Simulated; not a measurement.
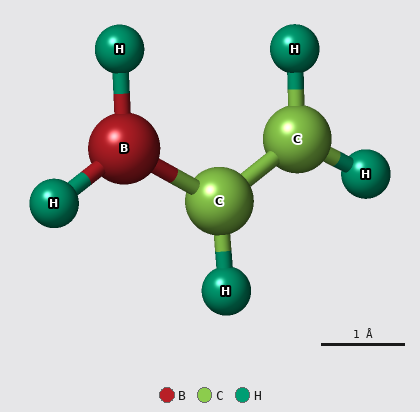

**Figure 1.** The structure as given in the input (ball-and-stick view, seen at a tilt). Bond lengths as drawn: B–C 1.54 Å, B–H 1.21 Å, C–C 1.35 Å and C–H 1.10 Å.

## Single-point calculation, with input and output: C₂H₅B

C₂H₅B, computed with wB97M-V/def2-TZVP, RKS.

The geometry was optimised with B3LYP/def2-SVP.

Input:
```yaml
crystal:
  periodic: [false, false, false]
  atoms:
    - symbol: B
      position_ang: [-0.625000, 0.885050, -0.700317]
    - symbol: C
      position_ang: [0.319124, 0.270889, 0.354191]
    - symbol: C
      position_ang: [0.464976, -1.065868, 0.471502]
    - symbol: H
      position_ang: [-1.244365, 0.150353, -1.434458]
    - symbol: H
      position_ang: [-0.762763, 2.079504, -0.812788]
    - symbol: H
      position_ang: [0.897963, 0.905303, 1.038284]
    - symbol: H
      position_ang: [-0.085939, -1.751067, -0.183001]
    - symbol: H
      position_ang: [1.128103, -1.531264, 1.210887]
basis:
  gaussian: {orbitals: def2-TZVP}
total_charge: 0
hamiltonian: {xc: {name: wB97M-V}}
```

Run on 1 thread of Arm Neoverse V2, 24 GiB of memory available, shared host.

Launch command:
```bash
dft run job.yaml --threads 1 --pin off --max-ram 3480MiB --events-out events.jsonl --progress --plain --runs-dir runs
```

Log:
```
Functional definition: wB97M-V
  name "wB97M-V"
  parameter omega = 0.3/bohr
  parameter cx = 0.15
  parameter cx01 = 1.007
  parameter cx10 = 0.259
  parameter css00 = 0.443
  parameter css04 = -1.437
  parameter css10 = -4.535
  parameter css20 = -3.390
  parameter css43 = 4.278
  parameter cos00 = 1.000
  parameter cos10 = 1.358
  parameter cos20 = 2.924
  parameter cos21 = -8.812
  parameter cos60 = -1.390
  parameter cos61 = 9.142
  parameter b = 6.0
  parameter c = 0.01
  gx(w, u) = 1 - cx + cx01*u + cx10*w
  gss(w, u) = css00 + css04*u^4 + css10*w + css20*w^2 + css43*w^4*u^3
  gos(w, u) = cos00 + cos10*w + (cos20 + cos21*u)*w^2 + (cos60 + cos61*u)*w^6
  exchange = spin_sum(e_x_unif_sr(omega)*gx(b97_w, b97_u_x)) + cx*exact_x_sr(omega) + exact_x_lr(omega)
  correlation = spin_sum(e_c_pw_mod_same_spin*gss(b97_w, b97_u_same))
      + integral(e_c_pw_mod_opposite_spin*gos(b97_w_opposite, b97_u_opposite)) + vv10(b, c)
749 factors; their error is unknown
229 factors; integrals over basis functions are off by at most 1.6e-5 eV
mean field evaluation 1: about -2827.0568 eV, gradient 3.4e1 eV
mean field evaluation 2: about -2828.4857 eV, gradient 2.3e1 eV
mean field evaluation 4: about -2829.7783 eV, gradient 1.1e0 eV
mean field evaluation 8: about -2829.7700 eV, gradient 3.9e-1 eV
mean field evaluation 16: about -2829.7702 eV, gradient 2.2e-5 eV
mean field -2829.77023353 eV, -103.9921379951 hartree, gradient 2.2e-5 eV, S^2 0.000000; 0 other end points of the search recorded, 0 dependent functions left out
reference -2829.77028074 eV, -103.9921397300 hartree; 11, 11 occupied and 112, 112 virtual orbitals, 749 factors
Total energy: -2829.77028074 eV, -103.9921397300 hartree
```

Key numbers:

| quantity | value |
| --- | --- |
| outcome | converged |
| total energy | −103.992140 hartree |
| basis functions | 123 |
| SCF solution under orbital rotations | stable |
| wall time | 6.6 s |
| peak memory | 0.23 GiB |
